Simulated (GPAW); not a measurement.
# Work function of Mg/Pt(110) at several levels

How far do functional and basis move the work function of Mg/Pt(110)?

Method: GPAW, PAW setups; slab in vacuum, relaxation, in the first sound run; inputs show where later runs differ, in GPAW 26.7.0.

### Step 1. The structure

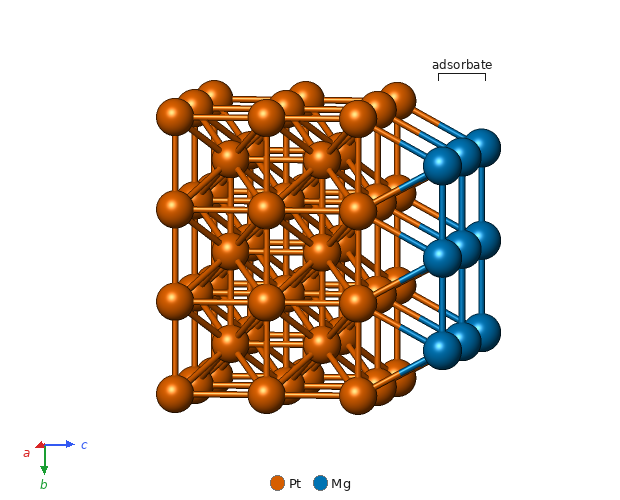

Start, viewed from the side, with the c axis across the page; platinum orange, magnesium blue. 2×3×1 cells are drawn. Some periodic images of atoms are drawn too.

The cell holds 6 atoms: 5 Pt and 1 Mg. Its edges and angles: a = 3.920 Å, b = 2.772 Å, c = 24.101 Å, α = 90.0°, β = 90.0°, γ = 90.0°. Vacuum lies along c.

### Step 2. Relaxing the atoms

Forces are removed first; all later runs use this geometry. The lowest 3 atoms are held at bulk positions and keep their forces.

File run.py:

```python
import json
import numpy as np
from ase import Atoms
from ase.constraints import FixAtoms
from ase.optimize import BFGS
from gpaw import GPAW, PW

slab = Atoms(
    ['Pt', 'Pt', 'Pt', 'Pt', 'Pt', 'Mg'],
    positions=[
        [0.00000, 0.00000, 8.00000],
        [1.96000, 1.38593, 9.38593],
        [0.00000, 0.00000, 10.77186],
        [1.96000, 1.38593, 12.15779],
        [0.00000, 0.00000, 13.54372],
        [0.00000, 1.38593, 16.10078]],
    cell=[[3.92, 0.0, 0.0], [0.0, 2.77186, 0.0], [0.0, 0.0, 24.10078]],
    pbc=[True, True, False])

slab.calc = GPAW(mode=PW(400), xc='PBE', kpts={'size': (8, 11, 1), 'gamma': True},
                 occupations={'name': 'fermi-dirac', 'width': 0.1}, nbands='200%',
                 convergence={'density': 1e-05}, maxiter=200,
                 poissonsolver={'dipolelayer': 'xy'},
                 symmetry={'tolerance': 1e-3, 'extra_ids': [1, 1, 1, 0, 0, 0]}, txt='slab.txt')
result = {}
slab.set_constraint(FixAtoms([0, 1, 2]))
path = []
opt = BFGS(slab, maxstep=0.2)
opt.attach(lambda: path.append((slab.get_potential_energy(), slab.positions.tolist(), slab.get_forces().tolist())))
result['relaxed'] = bool(opt.run(fmax=0.03, steps=40))
result['path'] = path
energy = slab.get_potential_energy()
fermi = slab.calc.get_fermi_level()
v = slab.calc.get_electrostatic_potential().mean((0, 1)) - fermi
n = slab.calc.get_pseudo_density().mean((0, 1))
L = slab.cell[2, 2]
z = np.arange(len(v)) * L / len(v)
low, high = slab.positions[:, 2].min(), slab.positions[:, 2].max()
below, above = np.interp([low - 5.8, high + 5.8], z, v)
slopes = [np.interp(x, z, np.gradient(v, z)) for x in (low - 5.8, high + 5.8)]
eps = np.array([[slab.calc.get_eigenvalues(k, s) for k in range(len(slab.calc.get_ibz_k_points()))]
                for s in range(slab.calc.get_number_of_spins())]) - fermi
top, bottom = eps[eps < 0].max(), eps[eps > 0].min()
dipole = slab.get_dipole_moment()[2]
print(f'energy {energy:.4f} eV, Fermi level {fermi:.4f} eV, dipole {dipole:.5f} e A')
print(f'potential 5.8 A off the faces, from the Fermi level: lower {below:.4f} eV, upper {above:.4f} eV')
print(f'slope of the potential there: lower {slopes[0]:.5f}, upper {slopes[1]:.5f} eV/A')
print(f'nearest levels on the mesh: {top:.4f} and {bottom:.4f} eV')
print('magnetic moment', round(slab.get_magnetic_moment(), 3))
result.update(energy=energy, fermi=fermi, dipole=dipole, below=below, above=above, slopes=slopes, edges=[top, bottom],
              z=z.tolist(), v=v.tolist(), n=n.tolist(), positions=slab.positions.tolist(),
              forces=slab.get_forces(apply_constraint=False).tolist(), moments=slab.get_magnetic_moments().tolist())
json.dump(result, open('result.json', 'w'))
```

The run is started by

```bash
> OMP_NUM_THREADS=1 OPENBLAS_NUM_THREADS=1 python run.py
```

The program printed:

```text
Step          Energy          fmax
BFGS:    0      -31.626555        1.107510
BFGS:    1      -31.671729        1.076012
BFGS:    2      -31.910178        0.564594
BFGS:    3      -31.920148        0.299932
BFGS:    4      -31.922513        0.216172
BFGS:    5      -31.924999        0.233246
BFGS:    6      -31.930038        0.236941
BFGS:    7      -31.936534        0.245583
BFGS:    8      -31.940638        0.257047
BFGS:    9      -31.942590        0.199839
BFGS:   10      -31.944014        0.139271
BFGS:   11      -31.945138        0.093949
BFGS:   12      -31.945618        0.027950
energy -31.8046 eV, Fermi level 0.8858 eV, dipole 0.08933 e A
potential 5.8 A off the faces, from the Fermi level: lower 5.3137 eV, upper 3.8271 eV
slope of the potential there: lower -0.00003, upper 0.00037 eV/A
nearest levels on the mesh: -0.0003 and 0.0074 eV
magnetic moment 0.0
```

Run time: 1.6 h. Hardware: 1 thread of Arm Neoverse V1, shared host; peak memory 0.44 GiB.

The steps of the relaxation:

| step | energy less that of the first step (eV) | largest force (eV/Å) |
| --- | --- | --- |
| 1 | 0.0000 | 1.1075 |
| 2 | -0.0456 | 1.0760 |
| 3 | -0.2901 | 0.5646 |
| 4 | -0.2989 | 0.2999 |
| 5 | -0.3016 | 0.2162 |
| 6 | -0.3043 | 0.2332 |
| 7 | -0.3098 | 0.2369 |
| 8 | -0.3167 | 0.2456 |
| 9 | -0.3209 | 0.2570 |
| 10 | -0.3228 | 0.1998 |
| 11 | -0.3242 | 0.1393 |
| 12 | -0.3255 | 0.0939 |
| 13 | -0.3261 | 0.0279 |

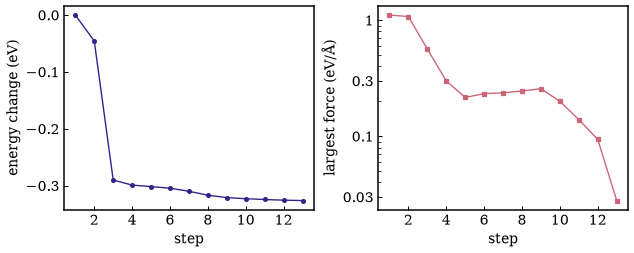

Energy and largest force along the relaxation.

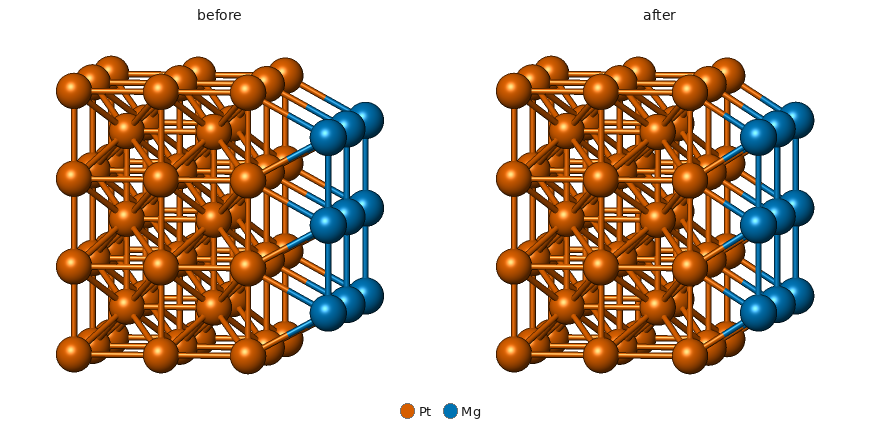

The structure before and after the relaxation, drawn at the same scale.

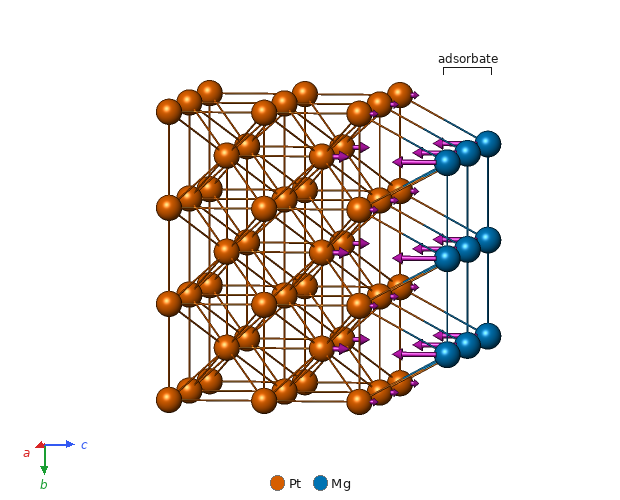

Displacements in the relaxation, exaggerated; the longest in the cell stands for 0.31 Å. 2×3×1 cells are drawn. Some periodic images of atoms are drawn too.

The atoms that moved most (Å):

| atom | dx | dy | dz | length |
| --- | --- | --- | --- | --- |
| Mg6 | 0.000 | 0.000 | -0.311 | 0.311 |
| Pt4 | 0.000 | 0.000 | 0.120 | 0.120 |
| Pt5 | 0.000 | 0.000 | 0.060 | 0.060 |

Final coordinates:

```xyz
6
Lattice="3.9200 0.0000 0.0000 0.0000 2.7719 0.0000 0.0000 0.0000 24.1008" Properties=species:S:1:pos:R:3
Pt    0.0000    0.0000    8.0000
Pt    1.9600    1.3859    9.3859
Pt    0.0000    0.0000   10.7719
Pt    1.9600    1.3859   12.2781
Pt    0.0000    0.0000   13.6040
Mg    0.0000    1.3859   15.7901
```

Numbers from this step:

```
dipole along the normal                    : 0.08933 e·Å
levels nearest the Fermi level on the mesh : -2.75e-4, 0.007408 eV from the Fermi level
upper work function                        : 3.827 eV
lower work function                        : 5.314 eV
```

The electrostatic potential energy of an electron (without an applied field's), less the Fermi level, planar mean oscillates, so the rows of the table below give means over windows of 2.5 Å about each position, cut where the curve ends. Its maxima inside the range that stand out by 2 % of the span (Å: eV): 2.0: 5.31, 8.7: -7.76, 10.1: -8.30, 11.5: -6.17, 12.9: -9.14, 14.7: 1.42. Its minima: 8.1: -14.8, 9.4: -15.9, 10.8: -15.7, 12.3: -15.9, 13.6: -15.2, 15.8: -7.57.

Electrostatic potential energy of an electron (without an applied field's), less the Fermi level, planar mean against z; means over each step:

| z (Å) | electrostatic potential energy of an electron (without an applied field's), less the Fermi level, planar mean (eV) |
| --- | --- |
| 0.0 | 5.20 |
| 2.5 | 5.31 |
| 5.0 | 5.26 |
| 7.5 | -4.47 |
| 10.0 | -12.2 |
| 12.5 | -11.5 |
| 15.0 | -3.87 |
| 17.5 | 2.05 |
| 20.0 | 3.82 |
| 22.5 | 3.83 |

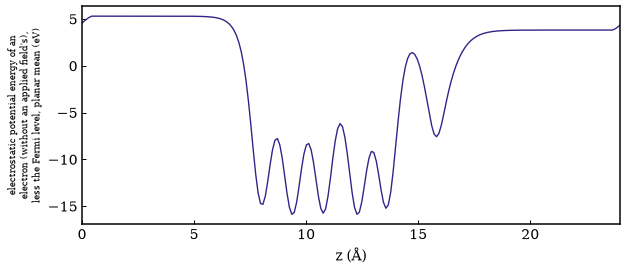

Electrostatic potential energy of an electron (without an applied field's), less the Fermi level, planar mean, plotted against z.

The pseudo valence density, planar mean oscillates, so the rows of the table below give means over windows of 2.5 Å about each position, cut where the curve ends. Its maxima inside the range that stand out by 2 % of the span (Å: e/Å³): 8.0: 1.51, 9.5: 1.52, 10.8: 1.56, 12.3: 1.56, 13.6: 1.53, 15.7: 1.20. Its minima: 8.6: 0.670, 10.1: 0.644, 11.6: 0.569, 12.9: 0.697, 15.1: 0.127.

The pseudo valence density, planar mean by z; means over each step:

| z (Å) | pseudo valence density, planar mean (e/Å³) |
| --- | --- |
| 2.5 | 2.9e-6 |
| 5.0 | 0.00219 |
| 7.5 | 0.604 |
| 10.0 | 1.09 |
| 12.5 | 1.03 |
| 15.0 | 0.547 |
| 17.5 | 0.0392 |
| 20.0 | 3.0e-4 |
| 22.5 | 0 |

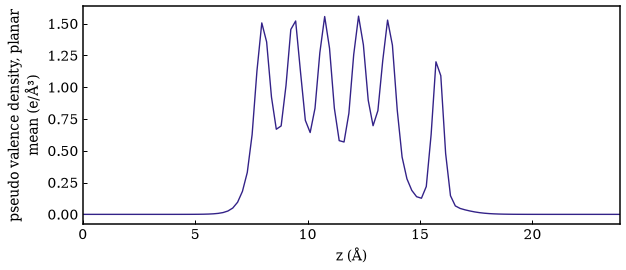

Pseudo valence density, planar mean, plotted against z.

The relaxation lowered the energy of the cell by 0.326 eV (energies extrapolated to zero smearing; the optimiser's log prints free energies). The largest force left on a free atom is 0.028 eV/Å.

### Step 3. The slab's potential

With the geometry fixed, the planar mean of the potential gives the vacuum level on each side.

This step: GPAW, PAW setups; slab in vacuum (GPAW 26.7.0).

Changes to run.py since step 2:

```diff
@@ -3,4 +3,2 @@
 from ase import Atoms
-from ase.constraints import FixAtoms
-from ase.optimize import BFGS
 from gpaw import GPAW, PW
@@ -13,5 +11,5 @@
         [0.00000, 0.00000, 10.77186],
-        [1.96000, 1.38593, 12.15779],
-        [0.00000, 0.00000, 13.54372],
-        [0.00000, 1.38593, 16.10078]],
+        [1.96000, 1.38593, 12.27809],
+        [0.00000, -0.00000, 13.60398],
+        [0.00000, 1.38593, 15.79005]],
     cell=[[3.92, 0.0, 0.0], [0.0, 2.77186, 0.0], [0.0, 0.0, 24.10078]],
@@ -23,10 +21,4 @@
                  poissonsolver={'dipolelayer': 'xy'},
-                 symmetry={'tolerance': 1e-3, 'extra_ids': [1, 1, 1, 0, 0, 0]}, txt='slab.txt')
+                 symmetry={'tolerance': 1e-3}, txt='slab.txt')
 result = {}
-slab.set_constraint(FixAtoms([0, 1, 2]))
-path = []
-opt = BFGS(slab, maxstep=0.2)
-opt.attach(lambda: path.append((slab.get_potential_energy(), slab.positions.tolist(), slab.get_forces().tolist())))
-result['relaxed'] = bool(opt.run(fmax=0.03, steps=40))
-result['path'] = path
 energy = slab.get_potential_energy()
```

The program printed:

```text
energy -31.8046 eV, Fermi level 0.8858 eV, dipole 0.08931 e A
potential 5.8 A off the faces, from the Fermi level: lower 5.3137 eV, upper 3.8272 eV
slope of the potential there: lower -0.00003, upper 0.00037 eV/A
nearest levels on the mesh: -0.0003 and 0.0074 eV
magnetic moment 0.0
```

The job ended after 8.6 min (1 thread; peak memory 0.43 GiB).

This step gave:

```yaml
dipole_along_the_normal: 0.08931 e·Å
levels_nearest_the_fermi_level_on_the_mesh: -2.74e-4, 0.007407 eV from the Fermi level
```

The electrostatic potential energy of an electron (without an applied field's), less the Fermi level, planar mean oscillates, so the rows of the table below give means over windows of 1 Å about each position, cut where the curve ends. Its maxima inside the range that stand out by 2 % of the span (Å: eV): 2.0: 5.31, 8.7: -7.76, 10.1: -8.30, 11.5: -6.17, 12.9: -9.14, 14.7: 1.42. Its minima: 8.1: -14.8, 9.4: -15.9, 10.8: -15.7, 12.3: -15.9, 13.6: -15.2, 15.8: -7.57.

The electrostatic potential energy of an electron (without an applied field's), less the Fermi level, planar mean by z; means over each step:

| z (Å) | electrostatic potential energy of an electron (without an applied field's), less the Fermi level, planar mean (eV) |
| --- | --- |
| 0 | 5.04 |
| 1 | 5.31 |
| 2 | 5.31 |
| 3 | 5.31 |
| 4 | 5.31 |
| 5 | 5.30 |
| 6 | 5.07 |
| 7 | 1.44 |
| 8 | -11.8 |
| 9 | -11.5 |
| 10 | -10.9 |
| 11 | -12.0 |
| 12 | -11.7 |
| 13 | -11.5 |
| 14 | -8.07 |
| 15 | -0.514 |
| 16 | -5.38 |
| 17 | 1.36 |
| 18 | 3.47 |
| 19 | 3.78 |
| 20 | 3.82 |
| 21 | 3.83 |
| 22 | 3.83 |
| 23 | 3.83 |

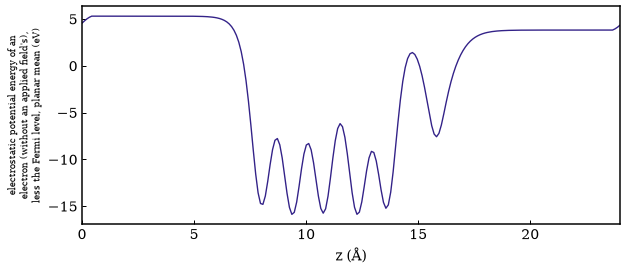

Electrostatic potential energy of an electron (without an applied field's), less the Fermi level, planar mean, plotted against z.

The pseudo valence density, planar mean oscillates, so the rows of the table below give means over windows of 1 Å about each position, cut where the curve ends. Its maxima inside the range that stand out by 2 % of the span (Å: e/Å³): 8.0: 1.51, 9.5: 1.52, 10.8: 1.56, 12.3: 1.56, 13.6: 1.53, 15.7: 1.20. Its minima: 8.6: 0.670, 10.1: 0.644, 11.6: 0.569, 12.9: 0.697, 15.1: 0.127.

Pseudo valence density, planar mean against z; means over each step:

| z (Å) | pseudo valence density, planar mean (e/Å³) |
| --- | --- |
| 4 | 4.5e-5 |
| 5 | 6.8e-4 |
| 6 | 0.0106 |
| 7 | 0.195 |
| 8 | 1.13 |
| 9 | 1.04 |
| 10 | 0.931 |
| 11 | 1.10 |
| 12 | 1.07 |
| 13 | 0.988 |
| 14 | 0.851 |
| 15 | 0.229 |
| 16 | 0.689 |
| 17 | 0.0412 |
| 18 | 0.00820 |
| 19 | 0.00111 |
| 20 | 1.4e-4 |

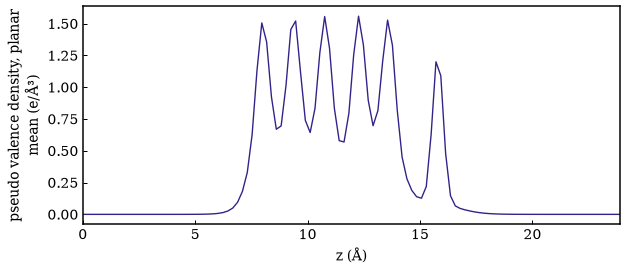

Pseudo valence density, planar mean against z.

Force by atom:

| atom | x (eV/Å) | y (eV/Å) | z (eV/Å) | size |
| --- | --- | --- | --- | --- |
| Pt1 | 0.000 | 0.000 | 0.328 | 0.328 |
| Pt2 | 0.000 | 0.000 | -0.784 | 0.784 |
| Pt3 | 0.000 | 0.000 | 0.444 | 0.444 |
| Pt4 | 0.000 | 0.000 | 0.011 | 0.011 |
| Pt5 | 0.000 | 0.000 | 0.027 | 0.027 |
| Mg6 | 0.000 | 0.000 | -0.027 | 0.027 |

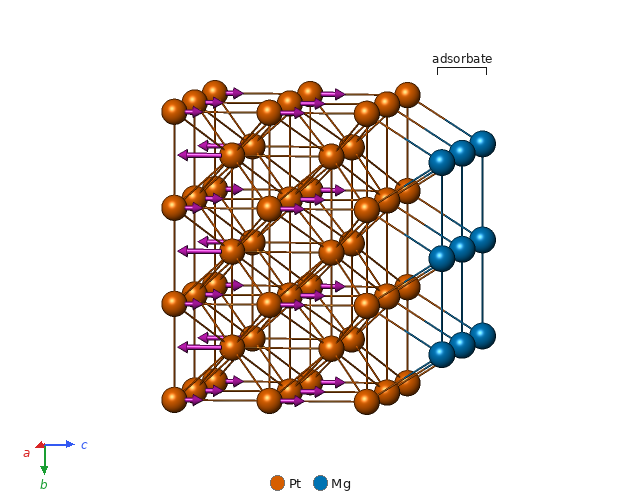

Force as arrows, the longest 0.784 eV/Å. 2×3×1 cells are drawn. Some periodic images of atoms are drawn too.

The potential is flat to 3.7e-4 eV/Å where it is read, so the vacuum is wide enough.

### Step 4. Self-consistent run: xc = "LDA"

The same geometry under LDA, to see how far the functional moves the levels against the vacuum.

Changes to run.py since step 3:

```diff
@@ -17,3 +17,3 @@
 
-slab.calc = GPAW(mode=PW(400), xc='PBE', kpts={'size': (8, 11, 1), 'gamma': True},
+slab.calc = GPAW(mode=PW(400), xc='LDA', kpts={'size': (8, 11, 1), 'gamma': True},
                  occupations={'name': 'fermi-dirac', 'width': 0.1}, nbands='200%',
```

The program printed:

```text
energy -38.6019 eV, Fermi level 0.6098 eV, dipole 0.10481 e A
potential 5.8 A off the faces, from the Fermi level: lower 5.6904 eV, upper 3.9460 eV
slope of the potential there: lower -0.00003, upper 0.00035 eV/A
nearest levels on the mesh: -0.0066 and 0.0016 eV
magnetic moment 0.0
```

Elapsed: 8.2 min, on 1 thread; peak memory 0.43 GiB.

Numbers from this step:

```yaml
dipole_along_the_normal: 0.1048 e·Å
levels_nearest_the_fermi_level_on_the_mesh: -0.006584, 0.001580 eV from the Fermi level
upper_work_function: 3.946 eV
lower_work_function: 5.690 eV
```

The electrostatic potential energy of an electron (without an applied field's), less the Fermi level, planar mean oscillates, so the rows of the table below give means over windows of 2 Å about each position, cut where the curve ends. Its maxima inside the range that stand out by 2 % of the span (Å: eV): 1.5: 5.69, 8.7: -7.40, 10.1: -7.93, 11.5: -5.80, 12.9: -8.77, 14.7: 1.74. Its minima: 8.1: -14.5, 9.4: -15.5, 10.8: -15.4, 12.3: -15.5, 13.6: -14.9, 15.8: -7.35.

Table of electrostatic potential energy of an electron (without an applied field's), less the Fermi level, planar mean by z; means over each step:

| z (Å) | electrostatic potential energy of an electron (without an applied field's), less the Fermi level, planar mean (eV) |
| --- | --- |
| 0 | 5.53 |
| 2 | 5.69 |
| 4 | 5.69 |
| 6 | 5.19 |
| 8 | -7.95 |
| 10 | -12.4 |
| 12 | -10.5 |
| 14 | -6.44 |
| 16 | -2.92 |
| 18 | 3.40 |
| 20 | 3.94 |
| 22 | 3.95 |

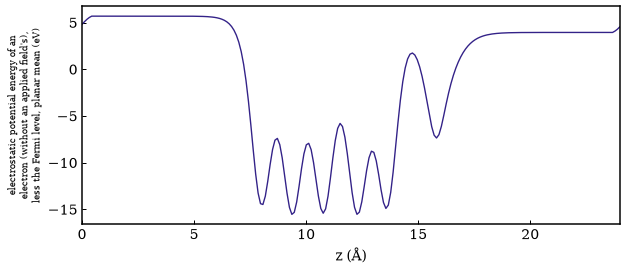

Electrostatic potential energy of an electron (without an applied field's), less the Fermi level, planar mean against z.

The pseudo valence density, planar mean oscillates, so the rows of the table below give means over windows of 2.5 Å about each position, cut where the curve ends. Its maxima inside the range that stand out by 2 % of the span (Å: e/Å³): 8.0: 1.50, 9.5: 1.52, 10.8: 1.55, 12.3: 1.56, 13.6: 1.53, 15.7: 1.20. Its minima: 8.6: 0.671, 10.1: 0.646, 11.6: 0.571, 12.9: 0.699, 15.1: 0.128.

Table of pseudo valence density, planar mean by z; means over each step:

| z (Å) | pseudo valence density, planar mean (e/Å³) |
| --- | --- |
| 2.5 | 2.3e-6 |
| 5.0 | 0.00218 |
| 7.5 | 0.604 |
| 10.0 | 1.09 |
| 12.5 | 1.03 |
| 15.0 | 0.547 |
| 17.5 | 0.0391 |
| 20.0 | 3.0e-4 |
| 22.5 | 0 |

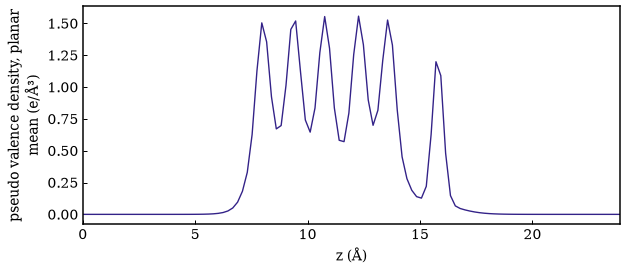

Pseudo valence density, planar mean against z.

Force by atom:

| atom | x (eV/Å) | y (eV/Å) | z (eV/Å) | size |
| --- | --- | --- | --- | --- |
| Pt1 | 0.00 | 0.00 | 1.26 | 1.26 |
| Pt2 | 0.00 | 0.00 | -0.62 | 0.62 |
| Pt3 | 0.00 | 0.00 | 0.36 | 0.36 |
| Pt4 | 0.00 | 0.00 | -0.09 | 0.09 |
| Pt5 | 0.00 | 0.00 | -0.46 | 0.46 |
| Mg6 | 0.00 | 0.00 | -0.46 | 0.46 |

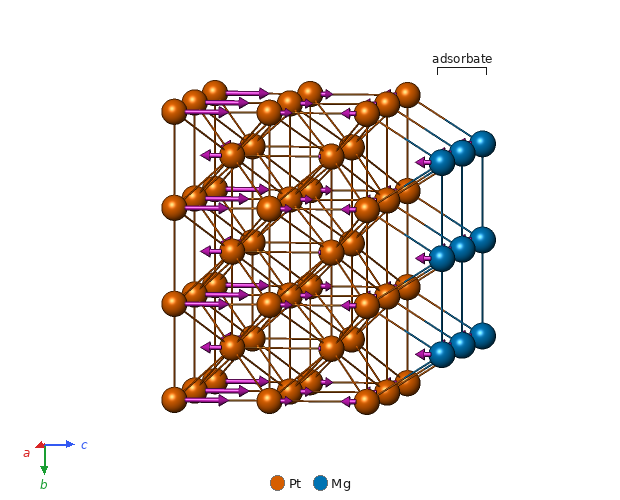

Force as arrows, the longest 1.26 eV/Å. 2×3×1 cells are drawn. Some periodic images of atoms are drawn too.

The upper face's work function is 3.946 eV, against 3.827 eV in the first plane-wave PBE run at this geometry.

[end of part 1 of 2]

[Logs are printed without paths, hosts, clocks, repeated set-up lines and the standing remarks that a program may print on its own settings, such as how far it seeks lower states.]

[Hosts, paths, dates, database ids (printed as entryN), source tags and the programs' standing remarks are cut or masked in the printed files.]
